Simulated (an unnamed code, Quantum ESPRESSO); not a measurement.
**CsKICl (P4/mmm): third-order response**

Which lines does CsKICl (P4/mmm) show in Raman and infrared spectra?

Method: DFT LDA, scalar-relativistic, plane waves, PseudoDojo norm-conserving pseudopotentials, in Quantum ESPRESSO 8.0 development, patched.

### Step 1. Starting point

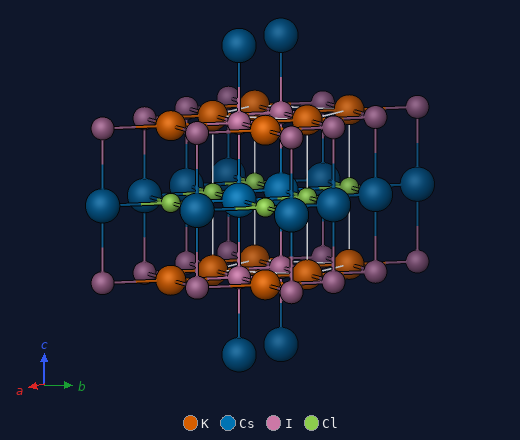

The cell as given, slightly off an axis (potassium orange, caesium blue, iodine pink, chlorine green). 2×1×1 cells are drawn. Some periodic images of atoms are drawn too.

### Step 2. A first look

A cheap run with smearing and empty bands tells whether the crystal has a gap, which decides between fixed occupations and smearing later on.

The input, probe.in:

```
 &control
    calculation='scf',
    prefix='x',
    outdir='./tmp',
    pseudo_dir='./pseudo',
    tprnfor=.true.,
    tstress=.true.,
    verbosity='high',
 /
 &system
    ibrav=0,
    nat=4,
    ntyp=4,
    ecutwfc=64.0,
    occupations='smearing',
    smearing='gaussian',
    degauss=0.01,
 /
 &electrons
    conv_thr=1.0d-07,
    mixing_beta=0.7,
    electron_maxstep=100,
 /
ATOMIC_SPECIES
 K      39.0983  K.upf
 Cs    132.9055  Cs.upf
 I     126.9045  I.upf
 Cl     35.4500  Cl.upf
CELL_PARAMETERS angstrom
     4.991113000    0.000000000    0.000000000
     0.000000000    4.991113000    0.000000000
     0.000000000    0.000000000    7.509419000
ATOMIC_POSITIONS crystal
 K      0.000000000   0.000000000   0.000000000
 Cs     0.500000000   0.500000000   0.500000000
 I      0.500000000   0.500000000   0.000000000
 Cl     0.000000000   0.000000000   0.500000000
K_POINTS automatic
 4 4 4 0 0 0
```

Launch:

```console
$ OMP_NUM_THREADS=1 mpirun -n 8 pw.x -nk 8 -in probe.in > probe.out
```

The program printed:

```text
[banners, grids, parts of the stress and lines that vanish by symmetry left out]
Program PWSCF v.8.0dev
     Message from routine setup:
     using ibrav=0 with symmetry is DISCOURAGED, use correct ibrav instead
[...]
kinetic-energy cutoff     =      64.0000  Ry
     charge density cutoff     =     256.0000  Ry
     scf convergence threshold =      1.0E-07
[...]
Exchange-correlation= SLA-PW-NOGX-NOGC
                           (   1   4   0   0   0   0   0)
[...]
16 Sym. Ops., with inversion, found
[...]
(     0          1          0      )
                  (     0          0          1      )
[...]
(  0.0000000  1.0000000  0.0000000 )
                  (  0.0000000  0.0000000  1.0000000 )
[...]
(     0         -1          0      )
                  (     0          0          1      )
[...]
( -1.0000000  0.0000000  0.0000000 )
                  (  0.0000000  0.0000000 -1.0000000 )
[...]
number of k points=    18  Gaussian smearing, width (Ry)=  0.0100
[...]
c_bands:  1 eigenvalues not converged
[...]
End of self-consistent calculation
[...]
the Fermi energy is     2.1624 ev
!    total energy              =    -166.03494345 Ry
[...]
convergence has been achieved in   7 iterations
[...]
atom    1 type  1   force =     0.00000000    0.00000000    0.00000000
     atom    2 type  2   force =     0.00000000    0.00000000    0.00000000
     atom    3 type  3   force =     0.00000000    0.00000000    0.00000000
     atom    4 type  4   force =     0.00000000    0.00000000    0.00000000
[...]
Total force =     0.000000     Total SCF correction =     0.000000
[...]
total   stress  (Ry/bohr**3)                   (kbar)     P=      -17.06
[...]
XML data file, charge density, pseudopotentials, collected wavefunctions

   JOB DONE.
```

Run time: 12 s. Hardware: 8 MPI ranks of Arm Neoverse V2, shared host.

Read from the output:

```
volume per atom   : 46.77 Å³
pressure          : -1.706 GPa
gap on the k-mesh : 3.722 eV
```

A gap of 3.7 eV opens on this mesh, so the crystal is taken as an insulator; the start stands at -1.7 GPa.

### Step 3. Relaxing the cell and atoms

The harmonic expansion starts where the forces on the atoms vanish, and stress shifts the frequencies, so cell and atoms are relaxed with tight thresholds.

relax.in, as its differences from probe.in of step 2:

```diff
@@ -1,3 +1,3 @@
  &control
-    calculation='scf',
+    calculation='vc-relax',
     prefix='x',
@@ -7,3 +7,5 @@
     tstress=.true.,
-    verbosity='high',
+    forc_conv_thr=2.0d-05,
+    etot_conv_thr=1.0d-07,
+    nstep=40,
  /
@@ -14,10 +16,14 @@
     ecutwfc=64.0,
-    occupations='smearing',
-    smearing='gaussian',
-    degauss=0.01,
+    occupations='fixed',
+    nbnd=18,
  /
  &electrons
-    conv_thr=1.0d-07,
+    conv_thr=1.0d-11,
     mixing_beta=0.7,
     electron_maxstep=100,
+ /
+ &ions
+ /
+ &cell
+    press_conv_thr=0.2,
  /
```

Launch:

```console
$ OMP_NUM_THREADS=1 mpirun -n 8 pw.x -nk 8 -in relax.in > relax.out
```

The program printed:

```text
[banners, grids, parts of the stress and lines that vanish by symmetry left out]
[banner, memory and clock lines left out]
Program PWSCF v.8.0dev

[...]
kinetic-energy cutoff     =      64.0000  Ry
     charge density cutoff     =     256.0000  Ry
     scf convergence threshold =      1.0E-11
[...]
energy convergence thresh.=      1.0E-07
     force convergence thresh. =      2.0E-05
     press convergence thresh. =      2.0E-01
     Exchange-correlation= SLA-PW-NOGX-NOGC
                           (   1   4   0   0   0   0   0)
[...]
16 Sym. Ops., with inversion, found
[...]
number of k points=    18
[...]
c_bands:  1 eigenvalues not converged
     c_bands: 3 eigenvalues not converged on the other pools
[...]
End of self-consistent calculation
[...]
highest occupied, lowest unoccupied level (ev):     0.6422    4.3640
!    total energy              =    -166.03494347 Ry
[...]
convergence has been achieved in  11 iterations
[...]
atom    1 type  1   force =     0.00000000    0.00000000    0.00000000
     atom    2 type  2   force =     0.00000000    0.00000000    0.00000000
     atom    3 type  3   force =     0.00000000    0.00000000    0.00000000
     atom    4 type  4   force =     0.00000000    0.00000000    0.00000000
     Total force =     0.000000     Total SCF correction =     0.000000
[...]
total   stress  (Ry/bohr**3)                   (kbar)     P=      -17.04
[...]
number of bfgs steps    =   0
[...]
CELL_PARAMETERS (angstrom)
[...]
ATOMIC_POSITIONS (crystal)
K                0.0000000000        0.0000000000        0.0000000000
Cs               0.5000000000        0.5000000000        0.5000000000
I                0.5000000000        0.5000000000        0.0000000000
Cl               0.0000000000        0.0000000000        0.5000000000
[...]
New effective cutoffs (rho, wfc):  257.53   64.39
[...]
End of self-consistent calculation
[...]
highest occupied, lowest unoccupied level (ev):     0.7018    4.4367
!    total energy              =    -166.03619369 Ry
[...]
convergence has been achieved in   7 iterations
[...]
atom    1 type  1   force =     0.00000000    0.00000000    0.00000000
     atom    2 type  2   force =     0.00000000    0.00000000    0.00000000
     atom    3 type  3   force =     0.00000000    0.00000000    0.00000000
     atom    4 type  4   force =     0.00000000    0.00000000    0.00000000
     Total force =     0.000000     Total SCF correction =     0.000000
[...]
total   stress  (Ry/bohr**3)                   (kbar)     P=      -16.36
[...]
number of bfgs steps    =   1
[...]
WARNING: bfgs curvature condition failed, Theta= 0.838
[...]
CELL_PARAMETERS (angstrom)
[...]
ATOMIC_POSITIONS (crystal)
[...]
New effective cutoffs (rho, wfc):  259.89   64.97
[...]
End of self-consistent calculation
[...]
highest occupied, lowest unoccupied level (ev):     0.7933    4.5480
!    total energy              =    -166.03796007 Ry
[...]
convergence has been achieved in   9 iterations
[...]
atom    1 type  1   force =     0.00000000    0.00000000    0.00000000
     atom    2 type  2   force =     0.00000000    0.00000000    0.00000000
     atom    3 type  3   force =     0.00000000    0.00000000    0.00000000
     atom    4 type  4   force =     0.00000000    0.00000000    0.00000000
[...]
Total force =     0.000000     Total SCF correction =     0.000000
[...]
total   stress  (Ry/bohr**3)                   (kbar)     P=       -0.50
[...]
number of bfgs steps    =  10
[...]
highest occupied, lowest unoccupied level (ev):     1.7725    5.6833
!    total energy              =    -166.04641274 Ry
[...]
convergence has been achieved in   8 iterations
[...]
Total force =     0.000000     Total SCF correction =     0.000000
[...]
total   stress  (Ry/bohr**3)                   (kbar)     P=       -0.31
[...]
number of bfgs steps    =  11
[...]
highest occupied, lowest unoccupied level (ev):     1.7909    5.6988
!    total energy              =    -166.04641633 Ry
[...]
convergence has been achieved in   7 iterations
[...]
Total force =     0.000000     Total SCF correction =     0.000000
[...]
total   stress  (Ry/bohr**3)                   (kbar)     P=       -0.09
[...]
number of bfgs steps    =  12
[...]
New effective cutoffs (rho, wfc):  283.68   70.95
[...]
highest occupied, lowest unoccupied level (ev):     1.7936    5.7022
!    total energy              =    -166.04641651 Ry
[...]
convergence has been achieved in   6 iterations
[...]
Total force =     0.000000     Total SCF correction =     0.000000
[...]
total   stress  (Ry/bohr**3)                   (kbar)     P=       -0.03
[...]
number of bfgs steps    =  13
[...]
CELL_PARAMETERS (angstrom)
[...]
ATOMIC_POSITIONS (crystal)
[...]
New effective cutoffs (rho, wfc):  283.67   70.95
[...]
End of self-consistent calculation
[...]
highest occupied, lowest unoccupied level (ev):     1.7947    5.7040
!    total energy              =    -166.04641655 Ry
[...]
convergence has been achieved in   5 iterations
[...]
atom    1 type  1   force =     0.00000000    0.00000000    0.00000000
     atom    2 type  2   force =     0.00000000    0.00000000    0.00000000
     atom    3 type  3   force =     0.00000000    0.00000000    0.00000000
     atom    4 type  4   force =     0.00000000    0.00000000    0.00000000
     Total force =     0.000000     Total SCF correction =     0.000000
[...]
total   stress  (Ry/bohr**3)                   (kbar)     P=        0.00
[...]
bfgs converged in  15 scf cycles and  14 bfgs steps
[...]
End of BFGS Geometry Optimization
     Final enthalpy           =    -166.0464165467 Ry
     File ./tmp/x.bfgs deleted, as requested
[...]
CELL_PARAMETERS (angstrom)
[...]
ATOMIC_POSITIONS (crystal)
[...]
I                0.5000000000        0.5000000000        0.0000000000
Cl               0.0000000000        0.0000000000        0.5000000000
[...]
Final scf calculation at the relaxed structure.
[...]
kinetic-energy cutoff     =      64.0000  Ry
     charge density cutoff     =     256.0000  Ry
     scf convergence threshold =      1.0E-13
[...]
press convergence thresh. =      2.0E-01
     Exchange-correlation= SLA-PW-NOGX-NOGC
                           (   1   4   0   0   0   0   0)
[...]
16 Sym. Ops., with inversion, found
[...]
number of k points=    18
[...]
End of self-consistent calculation
[...]
highest occupied, lowest unoccupied level (ev):     1.7948    5.7040
!    total energy              =    -166.04618467 Ry
[...]
convergence has been achieved in  11 iterations
[...]
atom    1 type  1   force =     0.00000000    0.00000000    0.00000000
     atom    2 type  2   force =     0.00000000    0.00000000    0.00000000
     atom    3 type  3   force =     0.00000000    0.00000000    0.00000000
     atom    4 type  4   force =     0.00000000    0.00000000    0.00000000
     Total force =     0.000000     Total SCF correction =     0.000000
[...]
total   stress  (Ry/bohr**3)                   (kbar)     P=       -0.40
[...]
XML data file, charge density, pseudopotentials, collected wavefunctions
```

Elapsed: 2.6 min, on 8 MPI ranks.

Relaxation path:

```
step  energy less that of the first step (eV)  largest force (eV/Å)  pressure (GPa)  volume (Å³)
   1                                   0.0000                0.0000           -1.70       187.07
   2                                  -0.0170                0.0000           -1.64       185.45
   3                                  -0.0410                0.0000           -1.53       183.03
   4                                  -0.0735                0.0000           -1.34       179.43
   5                                  -0.1131                0.0000           -1.02       174.09
   6                                  -0.1490                0.0000           -0.42       166.25
   7                                  -0.1546                0.0000            0.06       161.31
   8                                  -0.1549                0.0000           -0.01       161.95
   9                                  -0.1551                0.0000           -0.03       162.16
  10                                  -0.1554                0.0000           -0.05       162.25
  11                                  -0.1558                0.0000           -0.05       162.18
  12                                  -0.1560                0.0000           -0.03       161.92
  13                                  -0.1561                0.0000           -0.01       161.67
  14                                  -0.1561                0.0000            0.00       161.61
  15                                  -0.1561                0.0000            0.00       161.58
  16                                  -0.1529                0.0000           -0.04       161.58
```

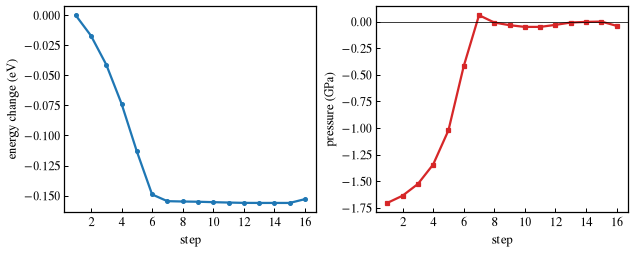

Energy and pressure along the relaxation.

```csv
"conventional cell, symmetrised",before,after,change
a (Å),4.991,4.760,-4.6 %
b (Å),4.991,4.760,-4.6 %
c (Å),7.509,7.131,-5.0 %
volume (Å³/atom),46.77,40.40,-13.6 %
```

The relaxed structure:

```xyz
4
Lattice="4.7601 0.0000 0.0000 0.0000 4.7601 0.0000 0.0000 0.0000 7.1314" Properties=species:S:1:pos:R:3 pbc="T T T"
K     0.0000    0.0000    0.0000
Cs    2.3800    2.3800    3.5657
I     2.3800    2.3800    0.0000
Cl    0.0000    0.0000    3.5657
```

The last row of the table of steps is pw.x's closing run on a basis chosen anew for the final cell, so its energy can jump.

Read from the output:

```
volume per atom   : 40.40 Å³
pressure          : -0.04 GPa
gap on the k-mesh : 3.909 eV
```

The volume changes by -13.6 % from the cell with which this run began.

### Step 4. Self-consistent run for the response

Perturbation theory inherits every error of the wavefunctions, so the threshold is set near the limit of the arithmetic. With a gap, occupations are fixed, which also allows the response to an electric field.

The input, scf.in:

```
 &control
    calculation='scf',
    prefix='x',
    outdir='./tmp',
    pseudo_dir='./pseudo',
    tprnfor=.true.,
    tstress=.true.,
 /
 &system
    ibrav=0,
    nat=4,
    ntyp=4,
    ecutwfc=64.0,
    occupations='fixed',
    nbnd=18,
 /
 &electrons
    conv_thr=1.0d-12,
    mixing_beta=0.7,
    electron_maxstep=100,
 /
ATOMIC_SPECIES
 K      39.0983  K.upf
 Cs    132.9055  Cs.upf
 I     126.9045  I.upf
 Cl     35.4500  Cl.upf
CELL_PARAMETERS angstrom
     4.760068209    0.000000000    0.000000000
     0.000000000    4.760068209    0.000000000
     0.000000000    0.000000000    7.131381006
ATOMIC_POSITIONS crystal
 K      0.000000000   0.000000000   0.000000000
 Cs     0.500000000   0.500000000   0.500000000
 I      0.500000000   0.500000000   0.000000000
 Cl     0.000000000   0.000000000   0.500000000
K_POINTS automatic
 4 4 4 0 0 0
```

Launch:

```console
$ OMP_NUM_THREADS=1 mpirun -n 8 pw.x -nk 8 -in scf.in > scf.out
```

The program printed:

```text
[banners, grids, parts of the stress and lines that vanish by symmetry left out]
[banner, memory and clock lines left out]
Program PWSCF v.8.0dev

[...]
kinetic-energy cutoff     =      64.0000  Ry
     charge density cutoff     =     256.0000  Ry
     scf convergence threshold =      1.0E-12
[...]
Exchange-correlation= SLA-PW-NOGX-NOGC
                           (   1   4   0   0   0   0   0)
[...]
16 Sym. Ops., with inversion, found
[...]
number of k points=    18
[...]
c_bands: 2 eigenvalues not converged on the other pools
[...]
End of self-consistent calculation
[...]
highest occupied, lowest unoccupied level (ev):     1.7948    5.7040
!    total energy              =    -166.04618467 Ry
[...]
convergence has been achieved in  11 iterations
[...]
atom    1 type  1   force =     0.00000000    0.00000000    0.00000000
     atom    2 type  2   force =     0.00000000    0.00000000    0.00000000
     atom    3 type  3   force =     0.00000000    0.00000000    0.00000000
     atom    4 type  4   force =     0.00000000    0.00000000    0.00000000
     Total force =     0.000000     Total SCF correction =     0.000000
[...]
total   stress  (Ry/bohr**3)                   (kbar)     P=       -0.40
[...]
XML data file, charge density, pseudopotentials, collected wavefunctions
```

Run time: 12 s. Hardware: 8 MPI ranks.

The cell stands at -0.04 GPa, close enough for phonons.

(Part 1 of 3 ends here.)

[Host names and launcher messages were left out of these logs when they were recorded.]

[Logs are printed without paths, hosts, clocks, repeated set-up lines and the standing remarks that a program may print on its own settings, such as how far it seeks lower states.]

[Hosts, paths, dates, database ids (printed as entryN), source tags and the programs' standing remarks are cut or masked in the printed files.]
